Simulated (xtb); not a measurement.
**CH3F3OZr (Zr(OMe)F3) at GFN2-xTB**

Aim: the energy change on altering one bond length of CH3F3OZr (Zr(OMe)F3) at GFN2-xTB, from 2 runs. 

The results are computed with xtb 6.7.1.

2 further runs of the same task are left out: 2 set aside as unsound or not needed.

### Step 1. The molecule

CH3F3OZr has 9 atoms, charge 0, and is taken as a singlet. As SMILES, `C[O][Zr]([F])([F])[F]`. Geometry: a GFN2-xTB relaxation, a rough one for these elements and not checked as a minimum.

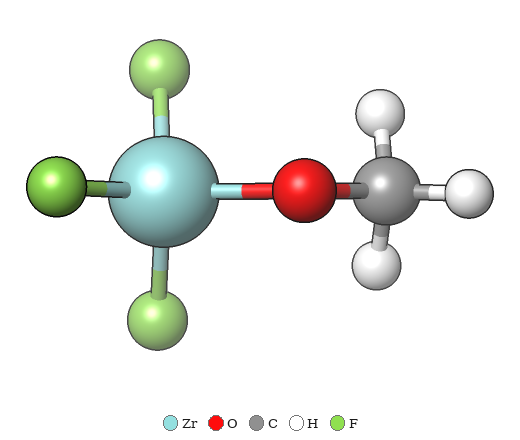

Viewed from a chosen angle; zirconium light teal, oxygen red, carbon grey, hydrogen white, fluorine green.

### Step 2. Energy and gradient at GFN2-xTB

Input file coord:

```
$coord angs
    -0.3758200     0.5919200    -1.1246600  Zr
    -0.3932800     0.6359500     0.7327900  O
     0.3112500    -0.4859300     1.2422900  C
    -0.1542800    -1.4243700     0.8768600  H
     0.2550900    -0.4666400     2.3381200  H
     1.3761100    -0.4330300     0.9381800  H
     1.4157400     0.5069800    -1.6139900  F
    -1.2510500     2.0883400    -1.7859500  F
    -1.1837600    -1.0132100    -1.6036400  F
$end
```

On the command line:

```bash
$ xtb --json --grad --gfn 2 --uhf 0 -- coord > run.log 2> xtb.err
```

Standard output:

```text
* xtb version 6.7.1
[...]
          :  # basis functions                  33          :
[...]
          :  # electrons                        38          :
[...]
          :  Hamiltonian                  GFN2-xTB          :
[...]
          :  net charge                          0          :
          :  unpaired electrons                  0          :
[...]
   *** convergence criteria satisfied after 11 iterations ***
[...]
         ::                     SUMMARY                     ::
         :::::::::::::::::::::::::::::::::::::::::::::::::::::
         :: total energy             -23.900442254968 Eh    ::
         :: gradient norm              0.000693796201 Eh/a0 ::
         :: HOMO-LUMO gap              4.370785062929 eV    ::
         ::.................................................::
         :: SCC energy               -23.997465607734 Eh    ::
         :: -> isotropic ES            0.105037616738 Eh    ::
         :: -> anisotropic ES         -0.002382185244 Eh    ::
         :: -> anisotropic XC         -0.001785445786 Eh    ::
         :: -> dispersion             -0.003779284965 Eh    ::
         :: repulsion energy           0.097023352766 Eh    ::
         :: add. restraining           0.000000000000 Eh    ::
         :: total charge               0.000000000000 e     ::
         :::::::::::::::::::::::::::::::::::::::::::::::::::::
[...]
        19        2.0000           -0.4394539             -11.9581 (HOMO)
        20                         -0.2788305              -7.5874 (LUMO)
[...]
     #   Z          covCN         q      C6AA      α(0)
     1  40 Zr       3.221     1.462    94.704    23.417
     2   8 O        1.551    -0.470    22.325     6.375
     3   6 C        4.207     0.018    20.192     6.382
     4   1 H        0.925     0.103     1.762     2.076
     5   1 H        0.924     0.094     1.836     2.119
     6   1 H        0.924     0.102     1.768     2.079
     7   9 F        0.641    -0.438    14.047     4.423
     8   9 F        0.641    -0.432    13.957     4.409
     9   9 F        0.641    -0.439    14.051     4.424
[...]
molecular dipole:
                 x           y           z       tot (Debye)
 q only:        0.431      -0.671       1.175
   full:        0.324      -0.503       0.696       2.334
molecular quadrupole (traceless):
[...]
          | TOTAL ENERGY              -23.900442254968 Eh   |
          | GRADIENT NORM               0.000693796201 Eh/α |
          | HOMO-LUMO GAP               4.370785062929 eV   |
           -------------------------------------------------
[...]
```

Standard error:

```text
normal termination of xtb
```

Wall time 0.025 s (1 thread of Intel Xeon 6975P-C (Granite Rapids), shared host).

### Step 3. The distorted shape at the same level

Input file .CHRG:

```
0
```

Input file .UHF:

```
0
```

Input file input.xyz:

```xyz
9

Zr    -0.00341600     1.34263100    -0.83233200
O     -0.02087600     1.38666100     1.02511800
C      0.68365400     0.26478100     1.53461800
H     -0.15428000    -1.42437000     0.87686000
H      0.62749400     0.28407100     2.63044800
H      1.74851400     0.31768100     1.23050800
F      1.78814400     1.25769100    -1.32166200
F     -0.87864600     2.83905100    -1.49362200
F     -0.81135600    -0.26249900    -1.31131200
```

On the command line:

```bash
$ xtb input.xyz --grad --json --gfn 2 --parallel 1 > out.txt 2> xtb.err
```

Standard output:

```text
* xtb version 6.7.1
[...]
          :  # basis functions                  33          :
[...]
          :  # electrons                        38          :
[...]
          :  Hamiltonian                  GFN2-xTB          :
[...]
          :  net charge                          0          :
          :  unpaired electrons                  0          :
[...]
   *** convergence criteria satisfied after 12 iterations ***
[...]
         ::                     SUMMARY                     ::
         :::::::::::::::::::::::::::::::::::::::::::::::::::::
         :: total energy             -23.806927974747 Eh    ::
         :: gradient norm              0.077825092717 Eh/a0 ::
         :: HOMO-LUMO gap              2.699555486373 eV    ::
         ::.................................................::
         :: SCC energy               -23.889230882310 Eh    ::
         :: -> isotropic ES            0.102024350601 Eh    ::
         :: -> anisotropic ES         -0.004923328846 Eh    ::
         :: -> anisotropic XC         -0.001444423890 Eh    ::
         :: -> dispersion             -0.004231370635 Eh    ::
         :: repulsion energy           0.082302907564 Eh    ::
         :: add. restraining           0.000000000000 Eh    ::
         :: total charge               0.000000000000 e     ::
         :::::::::::::::::::::::::::::::::::::::::::::::::::::
[...]
        19        2.0000           -0.4176600             -11.3651 (HOMO)
        20                         -0.3184532              -8.6656 (LUMO)
[...]
     #   Z          covCN         q      C6AA      α(0)
     1  40 Zr       3.218     1.459    94.758    23.424
     2   8 O        1.551    -0.447    21.849     6.306
     3   6 C        3.286     0.062    25.152     8.059
     4   1 H        0.000    -0.001     7.646     5.056
     5   1 H        0.924     0.117     1.636     2.000
     6   1 H        0.924     0.121     1.605     1.981
     7   9 F        0.641    -0.443    14.109     4.433
     8   9 F        0.641    -0.436    14.011     4.417
     9   9 F        0.641    -0.432    13.969     4.411
[...]
molecular dipole:
                 x           y           z       tot (Debye)
 q only:        0.516      -0.478       1.290
   full:        0.388      -0.084       0.747       2.150
molecular quadrupole (traceless):
[...]
          | TOTAL ENERGY              -23.806927974747 Eh   |
          | GRADIENT NORM               0.077825092717 Eh/α |
          | HOMO-LUMO GAP               2.699555486373 eV   |
           -------------------------------------------------
[...]
```

Standard error:

```text
normal termination of xtb
```

It took 0.025 s on 1 thread of Intel Xeon 6975P-C (Granite Rapids), shared host.

### Step 4. Summary of results

Level: GFN2-xTB.

| quantity | value |
| --- | --- |
| first shape: total energy | -23.90044 Eh |
| first shape: dipole moment | 2.33 D |
| first shape: HOMO energy | -11.96 eV |
| first shape: LUMO energy | -7.59 eV |
| first shape: HOMO–LUMO gap | 4.37 eV |
| first shape: dispersion energy | -9.92 kJ/mol |
| first shape: largest force on an atom | 0.022 eV/Å |
| first shape: mean polarisability (D4 model) | 55.7 bohr³ |
| distorted shape: total energy | -23.80693 Eh |
| distorted shape: dipole moment | 2.15 D |
| distorted shape: HOMO energy | -11.37 eV |
| distorted shape: LUMO energy | -8.67 eV |
| distorted shape: HOMO–LUMO gap | 2.70 eV |
| distorted shape: dispersion energy | -11.11 kJ/mol |
| distorted shape: largest force on an atom | 2.884 eV/Å |
| distorted shape: mean polarisability (D4 model) | 60.1 bohr³ |
| energy change with the C3–H4 bond stretched from 1.109 to 1.997 Å | 2.545 eV |

**Reading.** With the C3–H4 bond stretched from 1.109 to 1.997 Å the energy rises by 2.54 eV (246 kJ/mol).
